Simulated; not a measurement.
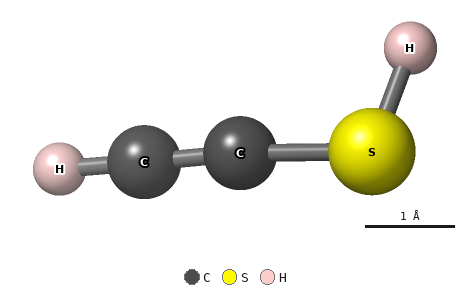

The starting structure (ball-and-stick view, seen at a tilt).

# Geometry relaxation of C2H2S

System: C2H2S, SMILES C#CS.
Method: PBE/def2-TZVP, RKS, dispersion D3(BJ).

The geometry comes from this level: PBE0-D4/def2-TZVP. Figures and captions count atoms from 1; the log counts them from 0 in places.

### Input file
```yaml
crystal:
  periodic: [false, false, false]
  atoms:
    - {symbol: C, position_ang: [-1.196800, -0.342000, 0.001900]}
    - {symbol: C, position_ang: [0.000700, -0.223700, 0.026100]}
    - {symbol: S, position_ang: [1.678900, -0.197600, 0.083400]}
    - {symbol: H, position_ang: [-2.256800, -0.433400, -0.021800]}
    - {symbol: H, position_ang: [1.823900, 1.123100, -0.131000]}
basis:
  gaussian:
    orbitals: def2-TZVP
relax:
  f_tol: 0.002
hamiltonian:
  xc: {name: PBE}
  dispersion: d3bj
output:
  orbitals: {seedname: orbitals}
```

Launch command:
```bash
dft run run.yaml --threads 1 --pin off --max-ram 3480MiB --events-out events.jsonl --progress --plain --runs-dir runs
```

### The program's output
```
The last accepted step is kept in runs//last_step.txt (removed where the run ends without a failure and the disk answers)
Functional definition: PBE
  name "PBE"
  parameter kappa = 0.804
  parameter beta = 0.06672455060314922
  exchange = pbe_x(kappa = kappa, mu = beta*pi^2/3)
  correlation = pbe_c(beta = beta)
709 factors; their error is unknown
mean field evaluation 1: about -12923.3732 eV, gradient 6.3e1 eV
mean field evaluation 2: about -12846.3966 eV, gradient 1.4e2 eV
mean field evaluation 4: about -12932.1024 eV, gradient 2.3e1 eV
mean field evaluation 8: about -12933.4223 eV, gradient 1.3e-1 eV
mean field evaluation 16: about -12933.4096 eV, gradient 4.5e-3 eV
mean field -12933.40962430 eV, -475.2940371132 hartree, gradient 1.3e-5 eV, S^2 0.000000; 0 other end points of the search recorded, 0 dependent functions left out
the calculation of the forces begins
reference -12933.40965587 eV, -475.2940382732 hartree; 15, 15 occupied and 96, 96 virtual orbitals, 709 factors
relax step   1: F+E_penalty+E_count = -12933.49314910 eV  Δ(F+E_penalty+E_count) = +0.000e0 eV  max|allowed force component| = 1.045e0 eV/Å  Δτ_max = 0.0000 Å  (30 SCF iters, accepted)
these checks for a lower state are left out or cut short: starts, cluster_reference, orbital_swaps, neighbouring_geometries, increment
709 factors; their error is unknown
mean field -12933.41994649 eV, -475.2944164467 hartree, gradient 1.5e-5 eV, S^2 0.000000; 0 other end points of the search recorded, 0 dependent functions left out
the calculation of the forces begins
reference -12933.41997814 eV, -475.2944176098 hartree; 15, 15 occupied and 96, 96 virtual orbitals, 709 factors
relax step   2: F+E_penalty+E_count = -12933.50322930 eV  Δ(F+E_penalty+E_count) = -1.008e-2 eV  max|allowed force component| = 1.383e-1 eV/Å  Δτ_max = 0.0129 Å  (33 SCF iters, accepted)
these checks for a lower state are left out or cut short: starts, cluster_reference, orbital_swaps, neighbouring_geometries, increment
709 factors; their error is unknown
mean field evaluation 32: about -12933.4205 eV, gradient 4.3e-3 eV
mean field -12933.42048932 eV, -475.2944363953 hartree, gradient 1.6e-5 eV, S^2 0.000000; 0 other end points of the search recorded, 0 dependent functions left out
the calculation of the forces begins
reference -12933.42052100 eV, -475.2944375595 hartree; 15, 15 occupied and 96, 96 virtual orbitals, 709 factors
relax step   3: F+E_penalty+E_count = -12933.50372676 eV  Δ(F+E_penalty+E_count) = -4.975e-4 eV  max|allowed force component| = 3.844e-2 eV/Å  Δτ_max = 0.0044 Å  (34 SCF iters, accepted)
these checks for a lower state are left out or cut short: starts, cluster_reference, orbital_swaps, neighbouring_geometries, increment
709 factors; their error is unknown
mean field -12933.42052485 eV, -475.2944377011 hartree, gradient 1.6e-5 eV, S^2 0.000000; 0 other end points of the search recorded, 0 dependent functions left out
the calculation of the forces begins
reference -12933.42055653 eV, -475.2944388652 hartree; 15, 15 occupied and 96, 96 virtual orbitals, 709 factors
relax step   4: F+E_penalty+E_count = -12933.50376770 eV  Δ(F+E_penalty+E_count) = -4.094e-5 eV  max|allowed force component| = 3.789e-2 eV/Å  Δτ_max = 0.0022 Å  (34 SCF iters, accepted)
these checks for a lower state are left out or cut short: starts, cluster_reference, orbital_swaps, neighbouring_geometries, increment
709 factors; their error is unknown
mean field -12933.42061670 eV, -475.2944410764 hartree, gradient 1.6e-5 eV, S^2 0.000000; 0 other end points of the search recorded, 0 dependent functions left out
the calculation of the forces begins
reference -12933.42064838 eV, -475.2944422406 hartree; 15, 15 occupied and 96, 96 virtual orbitals, 709 factors
relax step   5: F+E_penalty+E_count = -12933.50383770 eV  Δ(F+E_penalty+E_count) = -7.000e-5 eV  max|allowed force component| = 9.484e-3 eV/Å  Δτ_max = 0.0047 Å  (33 SCF iters, accepted)
these checks for a lower state are left out or cut short: starts, cluster_reference, orbital_swaps, neighbouring_geometries, increment
709 factors; their error is unknown
mean field -12933.42062853 eV, -475.2944415111 hartree, gradient 1.6e-5 eV, S^2 0.000000; 0 other end points of the search recorded, 0 dependent functions left out
the calculation of the forces begins
reference -12933.42066021 eV, -475.2944426753 hartree; 15, 15 occupied and 96, 96 virtual orbitals, 709 factors
relax step   6: F+E_penalty+E_count = -12933.50384502 eV  Δ(F+E_penalty+E_count) = -7.318e-6 eV  max|allowed force component| = 5.414e-3 eV/Å  Δτ_max = 0.0009 Å  (34 SCF iters, accepted)
these checks for a lower state are left out or cut short: starts, cluster_reference, orbital_swaps, neighbouring_geometries, increment
709 factors; their error is unknown
mean field -12933.42063208 eV, -475.2944416417 hartree, gradient 1.6e-5 eV, S^2 0.000000; 0 other end points of the search recorded, 0 dependent functions left out
the calculation of the forces begins
reference -12933.42066376 eV, -475.2944428058 hartree; 15, 15 occupied and 96, 96 virtual orbitals, 709 factors
relax step   7: F+E_penalty+E_count = -12933.50384892 eV  Δ(F+E_penalty+E_count) = -3.904e-6 eV  max|allowed force component| = 3.325e-4 eV/Å  Δτ_max = 0.0010 Å  (34 SCF iters, accepted)
709 factors; their error is unknown
mean field evaluation 64: about -12933.4330 eV, gradient 7.6e-5 eV
```

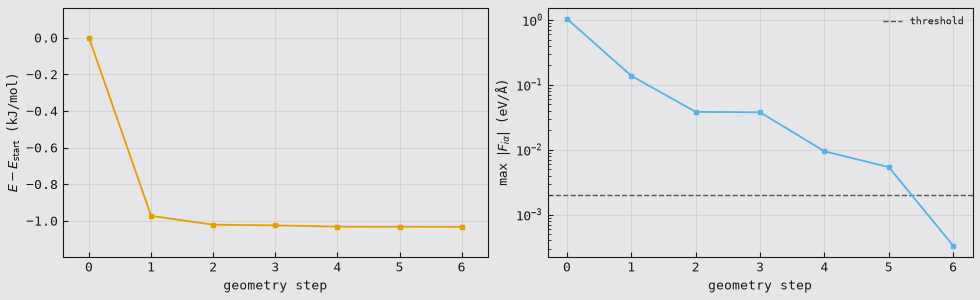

Progress of the relaxation, step by step (the first geometry is step 0 here and step 1 in the log).

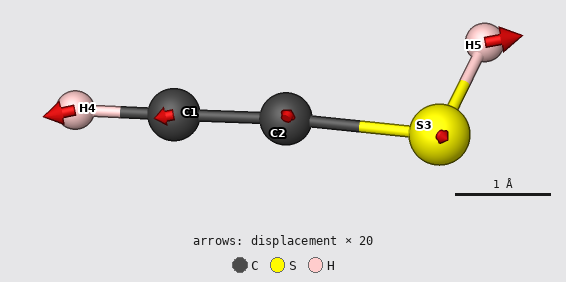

The starting structure with the displacements as red arrows, magnified 20 times (ball-and-stick view, seen at a tilt). The two geometries are laid on each other by the best rigid fit. The energy falls by 1.03 kJ/mol in 6 geometry steps. The largest force component goes from 1 to 0.00033 eV/Å. The atom that moves furthest after the best rigid fit is H5 (0.021 Å). Largest moves by element: H 0.021 Å, C 0.011 Å, S 0.007 Å. Among the contacts that change: S3–H5 1.346 → 1.358 Å, C1–C2 1.204 → 1.216 Å, C1–H4 1.064 → 1.070 Å, C2–S3 1.679 → 1.684 Å. (Atoms are counted from 1 in the order of the input.)

```
mean field -12933.42063208 eV, -475.2944416417 hartree, gradient 1.6e-5 eV, S^2 0.000000; 1 other end points of the search recorded, 0 dependent functions left out
the calculation of the forces begins
reference -12933.42066376 eV, -475.2944428058 hartree; 15, 15 occupied and 96, 96 virtual orbitals, 709 factors
Total energy: -12933.50388060 eV, -475.2975009682 hartree
Atom 0 at    -1.206946    -0.346296     0.002234 Å, force    -0.000249    -0.000081    -0.000017 eV/Å
Atom 1 at     0.001803    -0.216821     0.025042 Å, force     0.000332     0.000019     0.000015 eV/Å
Atom 2 at     1.684750    -0.200785     0.084124 Å, force     0.000151     0.000100    -0.000009 eV/Å
Atom 3 at    -2.272906    -0.440714    -0.021188 Å, force    -0.000193     0.000042    -0.000001 eV/Å
Atom 4 at     1.843200     1.131017    -0.131612 Å, force    -0.000041    -0.000080     0.000012 eV/Å
Dipole moment:     0.004555     0.169269    -0.027996 e Å
```

### Trajectory as extended XYZ (Å, eV, eV/Å), 7 frames, from step=1 to step=7
```
5
Properties=species:S:1:pos:R:3:forces:R:3 step=1 energy=-12933.49315
C    -1.1968   -0.3420    0.0019   -0.9926  -0.1147  -0.0174
C     0.0007   -0.2237    0.0261    1.0453   0.1324   0.0165
S     1.6789   -0.1976    0.0834    0.1360  -0.2968   0.0543
H    -2.2568   -0.4334   -0.0218   -0.2338  -0.0203  -0.0052
H     1.8239    1.1231   -0.1310    0.0452   0.2993  -0.0482
5
Properties=species:S:1:pos:R:3:forces:R:3 step=2 energy=-12933.50323
C    -1.2049   -0.3439    0.0019    0.0264  -0.0170   0.0037
C     0.0044   -0.2238    0.0263   -0.0287   0.0300  -0.0059
S     1.6852   -0.1985    0.0838    0.0479  -0.1383   0.0247
H    -2.2694   -0.4364   -0.0218   -0.0622  -0.0040  -0.0016
H     1.8346    1.1289   -0.1316    0.0166   0.1293  -0.0209
5
Properties=species:S:1:pos:R:3:forces:R:3 step=3 energy=-12933.50373
C    -1.2058   -0.3444    0.0020    0.0149  -0.0164   0.0032
C     0.0039   -0.2236    0.0262   -0.0384   0.0244  -0.0053
S     1.6860   -0.2001    0.0841    0.0225  -0.0237   0.0047
H    -2.2719   -0.4373   -0.0217   -0.0004   0.0019  -0.0003
H     1.8378    1.1318   -0.1319    0.0014   0.0137  -0.0022
5
Properties=species:S:1:pos:R:3:forces:R:3 step=4 energy=-12933.50377
C    -1.2058   -0.3442    0.0019    0.0106  -0.0145   0.0027
C     0.0037   -0.2214    0.0259   -0.0379   0.0114  -0.0032
S     1.6858   -0.2008    0.0842    0.0186  -0.0138   0.0029
H    -2.2718   -0.4384   -0.0215    0.0001   0.0036  -0.0006
H     1.8379    1.1311   -0.1318    0.0087   0.0134  -0.0019
5
Properties=species:S:1:pos:R:3:forces:R:3 step=5 energy=-12933.50384
C    -1.2069   -0.3447    0.0020   -0.0021  -0.0095   0.0015
C     0.0020   -0.2173    0.0251   -0.0017   0.0036  -0.0007
S     1.6849   -0.2010    0.0842    0.0007   0.0026  -0.0004
H    -2.2727   -0.4414   -0.0211    0.0011   0.0047  -0.0007
H     1.8426    1.1309   -0.1316    0.0018  -0.0014   0.0003
5
Properties=species:S:1:pos:R:3:forces:R:3 step=6 energy=-12933.50384
C    -1.2071   -0.3454    0.0021   -0.0005  -0.0054   0.0008
C     0.0017   -0.2166    0.0250    0.0018   0.0020  -0.0003
S     1.6847   -0.2009    0.0841   -0.0011   0.0010  -0.0002
H    -2.2729   -0.4416   -0.0211    0.0000   0.0031  -0.0005
H     1.8435    1.1309   -0.1316   -0.0001  -0.0006   0.0001
5
Properties=species:S:1:pos:R:3:forces:R:3 step=7 energy=-12933.50385
C    -1.2069   -0.3463    0.0022   -0.0002  -0.0001   0.0000
C     0.0018   -0.2168    0.0250    0.0003   0.0000   0.0000
S     1.6847   -0.2008    0.0841    0.0002   0.0001   0.0000
H    -2.2729   -0.4407   -0.0212   -0.0002   0.0000   0.0000
H     1.8432    1.1310   -0.1316    0.0000  -0.0001   0.0000
```

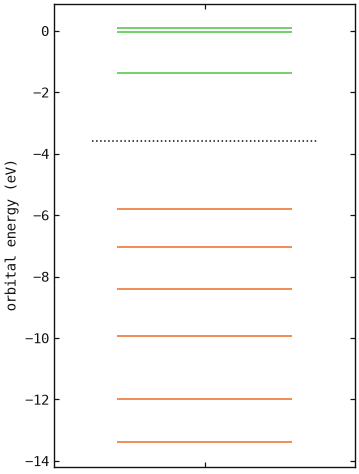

Orbital energies near the frontier; the dotted line parts filled from empty levels, and levels within 0.02 eV of each other stand side by side. Highest filled −5.81 eV, lowest empty −1.38 eV, 4.43 eV apart.

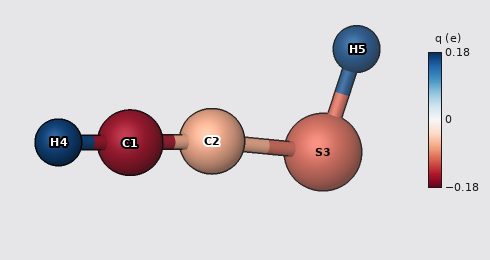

Mulliken charges, as the colour of each atom (ball-and-stick view, seen at a tilt; atoms are numbered from 1 in the order of the input). By element: C −0.15 to −0.07, S −0.11 and H +0.16 to +0.17 e.

### Results in brief

```json
{"quantity": "outcome", "value": "converged"}
{"quantity": "total energy", "value": "−475.297501 hartree"}
{"quantity": "SCF energy", "value": "−475.294443 hartree"}
{"quantity": "dispersion energy", "value": "−0.003058 hartree"}
{"quantity": "basis functions", "value": "111"}
{"quantity": "largest force", "value": "0.000 eV/Å"}
{"quantity": "SCF solution under orbital rotations", "value": "stable"}
{"quantity": "HOMO", "value": "−5.81 eV"}
{"quantity": "LUMO", "value": "−1.38 eV"}
{"quantity": "dipole moment", "value": "0.82 D"}
{"quantity": "hardware", "value": "1 thread of Intel Xeon (Sapphire Rapids), 64 GiB of memory available, shared host"}
{"quantity": "wall time", "value": "11 s"}
{"quantity": "peak memory", "value": "0.16 GiB"}
```
